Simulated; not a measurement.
Single-point calculation of GeSiH

System: GeSiH (slab, 3 atoms in the cell).
Method: DFT, PBE, dispersion d3bj, plane waves, PAW, PAW set soft_1, spin-polarised.

Figures and captions count atoms from 1; the log counts them from 0 in places.

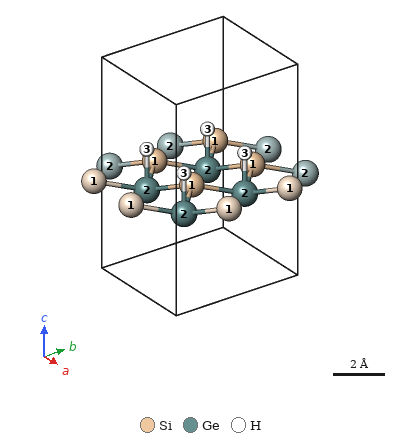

The structure as given in the input (ball-and-stick view of the 2 × 2 repeat of the cell, with the vacuum cut short, seen slightly off an axis; neighbours outside the cell are drawn fainter; atoms are numbered from 1 in the order of the input).

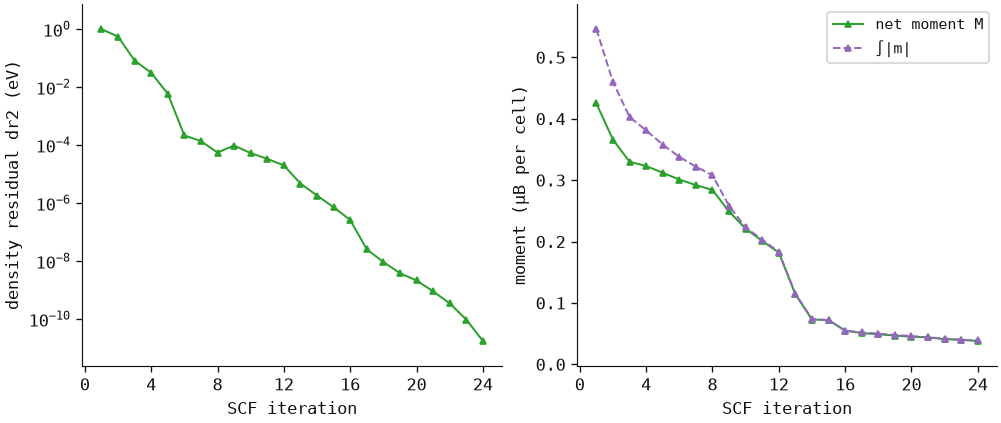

Convergence of the self-consistent field: density residual dr2 and magnetic moment against the SCF iteration. The residual falls almost steadily, with no more than small rises. The net moment goes from 0.4 to 0.0 μB per cell, and ∫|m| falls to zero.

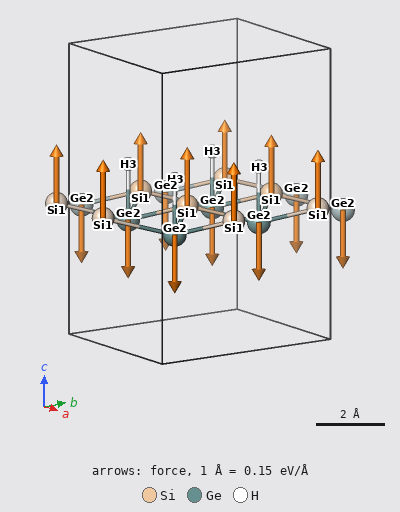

Forces on the atoms as orange arrows (ball-and-stick view of the 2 × 2 repeat of the cell, with the vacuum cut short, seen slightly off an axis; neighbours outside the cell are drawn fainter; atoms are numbered from 1 in the order of the input); the smallest are left out. The largest act on Si1 (0.26 eV/Å); Ge2 (0.26 eV/Å). The geometry is not a stationary point of this energy.

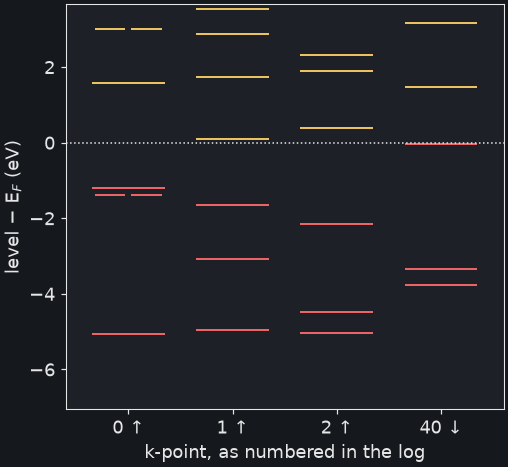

Kohn–Sham levels near the Fermi level (dotted) at the few k-points that the log prints; levels within 0.02 eV of each other stand side by side. The system is metallic on the full mesh.

The input that produced these results follows, with the program's output.

## Input file
```yaml
crystal:
  lattice:
    - [3.9206508983, 0.0, 0.0]
    - [-1.9603254491, 3.3953832773, 0.0]
    - [0.0, 0.0, 16.0880098198]
  atoms:
    - { symbol: Si, position: [0.3333333333, 0.6666666667, 0.2851819381] }
    - { symbol: Ge, position: [0.6666666667, 0.3333333333, 0.2486323694] }
    - { symbol: H, position: [0.6666666667, 1.3333333333, 0.3521430078], spin: 1.0 }
  symmetry: { detect: false }
kpoints:
  mp_grid: { grid: [9, 9, 1] }
hamiltonian:
  xc: pbe
  pseudopotentials: { kind: paw, paw: { folder: soft_1 } }
  dispersion: d3bj
scf:
  occupations: { method: gaussian, width: 0.1 }
output:
  forces: true
  eigenvalues: true
magnetization:
  spin_polarized: true
efield:
  axis: 3
  dipole_correction: true
  ramp_width: 0.04
```

Launch command:
```bash
dft run input.yaml --threads 1 --pin off --max-ram 3072MiB --backend cpu --events-out ev --progress --plain --runs-dir out
```

## What the program printed
```
Engine: dft, x86_64-unknown-linux-gnu
Pseudopotentials: kind: paw
Pseudopotential: Si, paw, valence charge 4, recommended cutoff 420 eV (normal), [file]
Pseudopotential: Ge, paw, valence charge 14, recommended cutoff 420 eV (normal), [file]
Pseudopotential: H, paw, valence charge 1, recommended cutoff 420 eV (normal), [file]
Functional definition: PBE
  parameter kappa = 0.804
  parameter beta = 0.06672455060314922
  exchange = pbe_x(kappa = kappa, mu = beta*pi^2/3)
  correlation = pbe_c(beta = beta)
Crystal: 3 atoms, lattice volume = 214.165 Å³
Basis set: ecut = 420 eV, 4229 PW (Γ), exchange–correlation on 54×54×216 points (8 copies of the dense FFT grid, shifted against one another)
Bands: 14, of which v1, the nominal top of the filled ones, is band 10 counted from 1 (9 counted from 0)
Symmetry: 1 space group operations
k-points: 41 of 81 (time reversal used)
Non-local potential: Si, projectors of the file, l = 0: 2, l = 1: 2, l = 2: 1
Non-local potential: Ge, projectors of the file, l = 0: 2, l = 1: 2, l = 2: 3, l = 3: 1
Non-local potential: H, projectors of the file, l = 0: 2, l = 1: 1
PAW form: soft (Blöchl's): semilocal exchange-correlation on the pseudo side does not see the compensation charge
PAW one-centre angular grid: Si, 110 points (default); XC on 64 Gauss nodes
PAW one-centre angular grid: Ge, 590 points (default); XC on 64 Gauss nodes
PAW one-centre angular grid: H, 110 points (default); XC on 64 Gauss nodes
Initial density: superposition of atomic densities (neutral atoms: chi_scale 0, normalization atom)
Starting moments: Σ|m| = 1 μB on 1 of 3 sites
Initial wavefunctions: pseudopotential atomic-orbital guess
Functional: x = pbe(κ = 0.804, μ = 0.2195149727645171), c = pbe(β = 0.06672455060314922)
SCF iter   1: F=—  HF=-4944.255153 eV  |F-HF|=—  |Δ(HF+E_count)|=         —  Δρ=1.45e-2 (↑1.01e-2 ↓1.45e-2)  dr2=9.94e-1  dr2_m=1.35e-1  M=0.425 μB ∫|m|=0.546 μB  β_m=0.30  ethr=3.10e-3  p=0.000 e·Å  D=4.49e-7 V/Å  ΔV_dip=-0.00 eV  dr2_dipole=5.86e-3  V_vac-E_F(+/−)=5.66/5.66 eV  ⟨swp⟩=9.2  Hψ=9182  notcnv=0
efield: sawtooth ramp at fractional position 0.7804 (placed from the atoms, in the widest stretch of the axis that holds none; the zero of the levels goes with the place), width 0.0400; the density the first Hamiltonian is built on has a dipole p = 0.000 e·Å; the dipole correction subtracts the counter field D = 4.49e-7 V/Å, which shifts the + side's vacuum level by -0.00 eV against the − side's; the planar-averaged density in the ramp window peaks in size at 6.1e-7 e/Å³
preconditioner: auto → LDOS  [metal: Δε(μ)=0.066 eV  Ē_g=9.138 eV  σ=0.100 eV  W_gap=0.36  n_scr=8 (ndim 8)  ℏωp=7.6 eV  f_vac=0.661  D(μ)=1.65/eV (n_scr^D=6)]
spin=Collinear: LDOS preconditioning applied to the charge; magnetization (m = ρ↑ − ρ↓) channel mixes plain (no charge-response kernel on spin).
SCF iter   2: F=—  HF=-4944.421100 eV  |F-HF|=—  |Δ(HF+E_count)|=   1.66e-1  Δρ=1.24e-2 (↑6.99e-3 ↓1.24e-2)  dr2=5.49e-1  dr2_m=9.82e-2  M=0.366 μB ∫|m|=0.460 μB  β_m=0.30  ethr=3.10e-3  p=-0.007 e·Å  D=-6.28e-3 V/Å  ΔV_dip=0.10 eV  dr2_dipole=6.03e-3  V_vac-E_F(+/−)=5.28/5.18 eV  ⟨swp⟩=2.6  Hψ=2369  notcnv=0  defer=15  κ⁻¹=1.0e0(r=1)
preconditioner: auto → none  [insulator: Δε(μ)=0.109 eV  Ē_g=9.043 eV  σ=0.100 eV  W_gap=0.51  n_scr=8 (ndim 8)  ℏωp=7.6 eV  f_vac=0.667  D(μ)=1.23/eV (n_scr^D=4)  ε∞_Penn≈1.7]
SCF iter   3: F=—  HF=-4944.441248 eV  |F-HF|=—  |Δ(HF+E_count)|=   2.01e-2  Δρ=6.92e-3 (↑5.95e-3 ↓6.92e-3)  dr2=8.21e-2  dr2_m=7.26e-2  M=0.330 μB ∫|m|=0.403 μB  β_m=0.30  ethr=2.89e-3  p=-0.056 e·Å  D=-4.77e-2 V/Å  ΔV_dip=0.77 eV  dr2_dipole=1.00e-2  V_vac-E_F(+/−)=4.72/3.95 eV  ⟨swp⟩=3.8  Hψ=2807  notcnv=0  defer=15  κ⁻¹=8.2e-2(r=2)
SCF iter   4: F=—  HF=-4944.505676 eV  |F-HF|=—  |Δ(HF+E_count)|=   6.44e-2  Δρ=6.07e-3 (↑4.19e-3 ↓6.07e-3)  dr2=3.09e-2  dr2_m=4.77e-2  M=0.323 μB ∫|m|=0.381 μB  β_m=0.30  ethr=4.32e-4  p=-0.019 e·Å  D=-1.62e-2 V/Å  ΔV_dip=0.26 eV  dr2_dipole=2.28e-3  V_vac-E_F(+/−)=4.39/4.13 eV  ⟨swp⟩=3.1  Hψ=2134  notcnv=0  defer=12  κ⁻¹=3.9e-2(r=3)
SCF iter   5: F=—  HF=-4944.549080 eV  |F-HF|=—  |Δ(HF+E_count)|=   4.34e-2  Δρ=4.47e-3 (↑3.71e-3 ↓4.47e-3)  dr2=5.90e-3  dr2_m=3.18e-2  M=0.312 μB ∫|m|=0.358 μB  β_m=0.30  ethr=1.62e-4  p=-0.031 e·Å  D=-2.59e-2 V/Å  ΔV_dip=0.42 eV  dr2_dipole=2.19e-4  V_vac-E_F(+/−)=4.31/3.89 eV  ⟨swp⟩=2.1  Hψ=1581  notcnv=0  defer=12  κ⁻¹=5.0e-3(r=4)
SCF iter   6: F=—  HF=-4944.577625 eV  |F-HF|=—  |Δ(HF+E_count)|=   2.85e-2  Δρ=3.32e-3 (↑3.32e-3 ↓3.24e-3)  dr2=2.14e-4  dr2_m=2.10e-2  M=0.301 μB ∫|m|=0.338 μB  β_m=0.30  ethr=3.11e-5  p=-0.037 e·Å  D=-3.13e-2 V/Å  ΔV_dip=0.50 eV  dr2_dipole=3.57e-6  V_vac-E_F(+/−)=4.24/3.73 eV  ⟨swp⟩=2.1  Hψ=1799  notcnv=0  defer=12  κ⁻¹=4.9e-5(r=5)
SCF iter   7: F=—  HF=-4944.594237 eV  |F-HF|=—  |Δ(HF+E_count)|=   1.66e-2  Δρ=2.67e-3 (↑2.60e-3 ↓2.67e-3)  dr2=1.36e-4  dr2_m=1.36e-2  M=0.292 μB ∫|m|=0.322 μB  β_m=0.30  ethr=1.13e-6  p=-0.036 e·Å  D=-3.04e-2 V/Å  ΔV_dip=0.49 eV  dr2_dipole=2.54e-5  V_vac-E_F(+/−)=4.21/3.72 eV  ⟨swp⟩=4.0  Hψ=2399  notcnv=0  defer=12  κ⁻¹=4.0e-6(r=6)
SCF iter   8: F=—  HF=-4944.604690 eV  |F-HF|=—  |Δ(HF+E_count)|=   1.05e-2  Δρ=2.17e-3 (↑2.09e-3 ↓2.17e-3)  dr2=5.50e-5  dr2_m=8.87e-3  M=0.284 μB ∫|m|=0.308 μB  β_m=1.20  ethr=7.16e-7  p=-0.037 e·Å  D=-3.15e-2 V/Å  ΔV_dip=0.51 eV  dr2_dipole=9.08e-6  V_vac-E_F(+/−)=4.22/3.72 eV  ⟨swp⟩=3.1  Hψ=1947  notcnv=0  defer=12
Mixer restart at iter 8: flushing history
spin-set hold released at iteration 8 (site moments contracting): the magnetisation degrees of freedom join the quasi-Newton model from the next iteration; the mixer history was flushed
SCF iter   9: F=—  HF=-4944.621524 eV  |F-HF|=—  |Δ(HF+E_count)|=   1.68e-2  Δρ=5.67e-4 (↑5.19e-4 ↓5.67e-4)  dr2=9.59e-5  dr2_m=5.68e-4  M=0.249 μB ∫|m|=0.258 μB  β_m=1.20  ethr=2.89e-7  p=-0.039 e·Å  D=-3.27e-2 V/Å  ΔV_dip=0.53 eV  dr2_dipole=6.39e-6  V_vac-E_F(+/−)=4.22/3.70 eV  ⟨swp⟩=4.6  Hψ=2724  notcnv=0  defer=12  κ⁻¹=1.0e0(r=1)
density mixer auto → broyden: no gap read (density of states about μ 0.91 of a free-electron gas's, 8 screened modes)
SCF iter  10: F=—  HF=-4944.623340 eV  |F-HF|=—  |Δ(HF+E_count)|=   1.82e-3  Δρ=1.75e-4 (↑1.75e-4 ↓1.65e-4)  dr2=5.24e-5  dr2_m=4.88e-5  M=0.221 μB ∫|m|=0.223 μB  β_m=1.20  ethr=2.89e-7  p=-0.040 e·Å  D=-3.40e-2 V/Å  ΔV_dip=0.55 eV  dr2_dipole=1.86e-6  V_vac-E_F(+/−)=4.24/3.69 eV  ⟨swp⟩=3.0  Hψ=2514  notcnv=0  defer=9  κ⁻¹=3.0e-2(r=2)
SCF iter  11: F=—  HF=-4944.624007 eV  |F-HF|=—  |Δ(HF+E_count)|=   6.67e-4  Δρ=1.51e-4 (↑1.29e-4 ↓1.51e-4)  dr2=3.33e-5  dr2_m=3.36e-5  M=0.201 μB ∫|m|=0.203 μB  β_m=1.20  ethr=2.76e-7  p=-0.040 e·Å  D=-3.35e-2 V/Å  ΔV_dip=0.54 eV  dr2_dipole=2.33e-6  V_vac-E_F(+/−)=4.24/3.70 eV  ⟨swp⟩=2.0  Hψ=1519  notcnv=0  defer=9  κ⁻¹=7.2e-3(r=3)
SCF iter  12: F=—  HF=-4944.624480 eV  |F-HF|=—  |Δ(HF+E_count)|=   4.73e-4  Δρ=1.29e-4 (↑1.16e-4 ↓1.29e-4)  dr2=1.98e-5  dr2_m=2.55e-5  M=0.182 μB ∫|m|=0.183 μB  β_m=1.20  ethr=1.75e-7  p=-0.040 e·Å  D=-3.40e-2 V/Å  ΔV_dip=0.55 eV  dr2_dipole=1.09e-9  V_vac-E_F(+/−)=4.24/3.70 eV  ⟨swp⟩=2.4  Hψ=1569  notcnv=0  defer=9  κ⁻¹=4.3e-4(r=4)
SCF iter  13: F=—  HF=-4944.625164 eV  |F-HF|=—  |Δ(HF+E_count)|=   6.84e-4  Δρ=6.07e-5 (↑5.85e-5 ↓6.07e-5)  dr2=4.69e-6  dr2_m=6.20e-6  M=0.114 μB ∫|m|=0.115 μB  β_m=1.20  ethr=1.04e-7  p=-0.041 e·Å  D=-3.44e-2 V/Å  ΔV_dip=0.55 eV  dr2_dipole=1.66e-8  V_vac-E_F(+/−)=4.26/3.71 eV  ⟨swp⟩=4.3  Hψ=2574  notcnv=0  defer=9  κ⁻¹=1.8e-4(r=5)
SCF iter  14: F=—  HF=-4944.625159 eV  |F-HF|=—  |Δ(HF+E_count)|=   5.17e-6  Δρ=3.28e-5 (↑3.28e-5 ↓2.57e-5)  dr2=1.81e-6  dr2_m=1.27e-6  M=0.073 μB ∫|m|=0.074 μB  β_m=1.20  ethr=2.47e-8  p=-0.041 e·Å  D=-3.45e-2 V/Å  ΔV_dip=0.56 eV  dr2_dipole=1.99e-8  V_vac-E_F(+/−)=4.27/3.72 eV  ⟨swp⟩=3.9  Hψ=2539  notcnv=0  defer=9  κ⁻¹=1.1e-4(r=6)
SCF iter  15: F=—  HF=-4944.625208 eV  |F-HF|=—  |Δ(HF+E_count)|=   4.90e-5  Δρ=2.10e-5 (↑2.10e-5 ↓2.09e-5)  dr2=7.11e-7  dr2_m=7.08e-7  M=0.072 μB ∫|m|=0.072 μB  β_m=1.20  ethr=9.53e-9  p=-0.041 e·Å  D=-3.44e-2 V/Å  ΔV_dip=0.55 eV  dr2_dipole=7.77e-14  V_vac-E_F(+/−)=4.27/3.72 eV  ⟨swp⟩=2.0  Hψ=1558  notcnv=0  defer=9  κ⁻¹=8.2e-5(r=7)
SCF iter  16: F=—  HF=-4944.625231 eV  |F-HF|=—  |Δ(HF+E_count)|=   2.32e-5  Δρ=9.73e-6 (↑9.73e-6 ↓7.03e-6)  dr2=2.60e-7  dr2_m=8.17e-8  M=0.055 μB ∫|m|=0.055 μB  β_m=1.20  ethr=3.74e-9  p=-0.041 e·Å  D=-3.45e-2 V/Å  ΔV_dip=0.55 eV  dr2_dipole=3.93e-9  V_vac-E_F(+/−)=4.27/3.72 eV  ⟨swp⟩=4.1  Hψ=2561  notcnv=0  defer=9  κ⁻¹=2.0e-5(r=8)
SCF iter  17: F=—  HF=-4944.625236 eV  |F-HF|=—  |Δ(HF+E_count)|=   5.23e-6  Δρ=3.55e-6 (↑3.55e-6 ↓2.73e-6)  dr2=2.51e-8  dr2_m=1.43e-8  M=0.051 μB ∫|m|=0.052 μB  β_m=1.20  ethr=5.26e-10  p=-0.041 e·Å  D=-3.45e-2 V/Å  ΔV_dip=0.55 eV  dr2_dipole=1.29e-10  V_vac-E_F(+/−)=4.27/3.72 eV  ⟨swp⟩=9.9  Hψ=7559  notcnv=0  κ⁻¹=4.4e-5(r=8)
SCF iter  18: F=—  HF=-4944.625236 eV  |F-HF|=—  |Δ(HF+E_count)|=   2.89e-7  Δρ=2.06e-6 (↑2.06e-6 ↓1.75e-6)  dr2=9.29e-9  dr2_m=5.42e-9  M=0.049 μB ∫|m|=0.050 μB  β_m=1.20  ethr=1.32e-10  p=-0.041 e·Å  D=-3.45e-2 V/Å  ΔV_dip=0.55 eV  dr2_dipole=4.63e-11  V_vac-E_F(+/−)=4.27/3.72 eV  ⟨swp⟩=6.8  Hψ=5572  notcnv=0  κ⁻¹=2.5e-5(r=8)
SCF iter  19: F=—  HF=-4944.625237 eV  |F-HF|=—  |Δ(HF+E_count)|=   2.26e-7  Δρ=1.28e-6 (↑1.28e-6 ↓1.18e-6)  dr2=3.78e-9  dr2_m=2.37e-9  M=0.047 μB ∫|m|=0.048 μB  β_m=1.20  ethr=4.89e-11  p=-0.041 e·Å  D=-3.45e-2 V/Å  ΔV_dip=0.55 eV  dr2_dipole=1.83e-11  V_vac-E_F(+/−)=4.27/3.72 eV  ⟨swp⟩=7.0  Hψ=5377  notcnv=0  κ⁻¹=2.0e-5(r=8)
SCF iter  20: F=—  HF=-4944.625237 eV  |F-HF|=—  |Δ(HF+E_count)|=   1.86e-7  Δρ=9.40e-7 (↑9.40e-7 ↓7.99e-7)  dr2=2.13e-9  dr2_m=1.20e-9  M=0.045 μB ∫|m|=0.046 μB  β_m=1.20  ethr=1.99e-11  p=-0.041 e·Å  D=-3.45e-2 V/Å  ΔV_dip=0.55 eV  dr2_dipole=4.30e-11  V_vac-E_F(+/−)=4.27/3.72 eV  ⟨swp⟩=7.0  Hψ=5320  notcnv=0  κ⁻¹=7.5e-6(r=8)
SCF iter  21: F=—  HF=-4944.625237 eV  |F-HF|=—  |Δ(HF+E_count)|=   1.04e-7  Δρ=6.34e-7 (↑6.34e-7 ↓5.36e-7)  dr2=9.00e-10  dr2_m=5.47e-10  M=0.044 μB ∫|m|=0.044 μB  β_m=1.20  ethr=1.12e-11  p=-0.041 e·Å  D=-3.45e-2 V/Å  ΔV_dip=0.55 eV  dr2_dipole=3.68e-11  V_vac-E_F(+/−)=4.27/3.72 eV  ⟨swp⟩=7.0  Hψ=5272  notcnv=0  κ⁻¹=5.7e-6(r=8)
SCF iter  22: F=—  HF=-4944.625237 eV  |F-HF|=—  |Δ(HF+E_count)|=   7.32e-8  Δρ=3.65e-7 (↑3.65e-7 ↓3.00e-7)  dr2=3.44e-10  dr2_m=1.60e-10  M=0.041 μB ∫|m|=0.042 μB  β_m=1.20  ethr=4.73e-12  p=-0.041 e·Å  D=-3.45e-2 V/Å  ΔV_dip=0.55 eV  dr2_dipole=3.16e-12  V_vac-E_F(+/−)=4.27/3.72 eV  ⟨swp⟩=6.9  Hψ=5286  notcnv=0  κ⁻¹=3.8e-5(r=8)
SCF iter  23: F=—  HF=-4944.625237 eV  |F-HF|=—  |Δ(HF+E_count)|=   2.51e-8  Δρ=1.77e-7 (↑1.77e-7 ↓1.46e-7)  dr2=9.52e-11  dr2_m=3.06e-11  M=0.040 μB ∫|m|=0.040 μB  β_m=1.20  ethr=1.81e-12  p=-0.041 e·Å  D=-3.45e-2 V/Å  ΔV_dip=0.55 eV  dr2_dipole=1.06e-12  V_vac-E_F(+/−)=4.27/3.72 eV  ⟨swp⟩=6.9  Hψ=5137  notcnv=0  κ⁻¹=1.7e-5(r=8)
SCF iter  24: F=-4944.625237 eV  HF=-4944.625237 eV  |F-HF|=5.09e-11  |Δ(HF+E_count)|=   5.64e-9  Δρ=4.19e-8 (↑4.13e-8 ↓4.19e-8)  dr2=1.73e-11  dr2_m=3.23e-13  M=0.038 μB ∫|m|=0.039 μB  ethr=1.00e-12  p=-0.041 e·Å  D=-3.45e-2 V/Å  ΔV_dip=0.55 eV  dr2_dipole=4.20e-13  V_vac-E_F(+/−)=4.28/3.72 eV  ⟨swp⟩=5.9  Hψ=4231  notcnv=0
SCF 1 converged in 24 iterations: F = -4944.625237 eV  dr2 = 1.73e-11
  greatest PAW one-centre occupation: 0.998 electrons in one spin orbital (limit 2), on the Ge atom at site 1 (counted from 0), in its partial waves of l = 2
this state was not tested for a lower state beside it, because the mixer in use, unlike msr1, does not test its closes by its own steps (another_mixer; see scf.mixing.algorithm and scf.lower_state_search)
SCF converged after 24 iterations
Magnetization: 0.0385 μB (9.5192 up, 9.4808 down)
Absolute magnetization: 0.0388 μB (∫|ρ↑−ρ↓|, with the PAW one-centre terms)
Spin contamination: 0.0000 ħ² per cell (⟨S²⟩ above its minimum at these occupations)
Per-site moments (μB) at R_I (Å): [(0.010379971076134116, 0.964720130205845), (0.0005863359532632137, 0.6869280689010989), (0.003911220701636298, 0.6869280689010989)]
Free energy (F): -4944.625237 eV
Harris-Foulkes:  -4944.625237 eV  (|F-HF|=5.09e-11)
Internal energy: -4944.614204 eV  (E = F + TS)
E sigma→0 (E₀):  -4944.619720 eV
Entropy (-TS):   -0.011033 eV (-3.678 meV/atom)
Fermi energy:    -1.580628 eV
Dipole field:    D = -0.034470 V/Å  (p = -0.040798 e·Å, saw-weighted, corrected)
Work function:   Φ+ = 4.2751 eV   Φ− = 3.7205 eV
Levels:          The Fermi level and band energies are counted from a zero that moves with the ramp; work functions are not
--- Per-component energies (eV) ---
  E_band       = -326.827168
  E_kinetic    = 145.076297
  E_local      = -7285.729752  (includes V_loc(G=0)·N_el)
  E_nonlocal   = 240.819674
  E_hartree    = 3493.913607
  E_xc         = -135.881721
  E_vxc        = -122.667380  (∫ρ·V_xc dr)
  E_paw        = -2524.140472  (= ΣΔE_a)
  E_vpaw       = -291.747073  (= ΣTr[D̂ρ^β])
  E_aug_tail   = -0.000779  (compensation charges beyond the density's cutoff)
  E_efield     = 0.000703  (sawtooth field / dipole correction)
  E_vefield    = -0.405442  (∫n·V_field dr)
  E_ewald      = 1121.699973
  E_disp       = -0.371734  (pairwise vdW)
  E_smearing   = -0.011033  (= −TS)
  E_closure    = -0.000000  (closes the sum)
  Σ components = -4944.625237   (vs F -4944.625237, Δ=0.00e0)
--- Forces (eV/Å), atoms counted from 1 ---
  atom   1  Si    -0.00000000     0.00000001     0.26425846
  atom   2  Ge    -0.00000000    -0.00000000    -0.26319488
  atom   3  H      0.00000000     0.00000000    -0.00106623
  max |Σ_I F_I| component: 2.65e-6 eV/Å
--- Band table (eV; the first three rows and the last of 82) ---
  k-point 0 ↑: bands = ["-26.3900", "-26.3407", "-26.3407", "-26.3127", "-26.3127", "-13.8418", "-6.6560", "-2.9557", "-2.9557", "-2.7738", "-0.0048", "1.4181", "1.4181", "2.1303"]
  k-point 1 ↑: bands = ["-26.3892", "-26.3411", "-26.3404", "-26.3128", "-26.3118", "-13.7066", "-6.5501", "-4.6648", "-3.2194", "-1.4860", "0.1432", "1.3006", "1.9447", "2.1351"]
  k-point 2 ↑: bands = ["-26.3874", "-26.3423", "-26.3399", "-26.3132", "-26.3096", "-13.3105", "-6.6281", "-6.0551", "-3.7374", "-1.1890", "0.3015", "0.7296", "2.7204", "2.8496"]
  k-point 40 ↓: bands = ["-26.3836", "-26.3435", "-26.3391", "-26.3124", "-26.3053", "-12.2568", "-8.8085", "-5.3611", "-4.9207", "-1.6279", "-0.1176", "1.5860", "3.3445", "4.0011"]
```

## Summary

- outcome: converged
- electrons treated: 19
- free energy: −4944.6252 eV
- Fermi energy: −1.581 eV
- gap on the k-point mesh: none (metallic)
- net moment of the cell: 0.04 μB
- integrated absolute moment: 0.04 μB
- largest force (length of the vector): 0.264 eV/Å
- hardware: 1 thread of Intel Xeon (Granite Rapids), 32 GiB of memory available, shared host
- wall time: 29 s
- peak memory: 0.57 GiB

## Notes

Settings chosen away from the usual ones: crystal.symmetry set to {"detect": false}; basis.ecutwfc removed. The program warns: the state was not tested for a lower one.
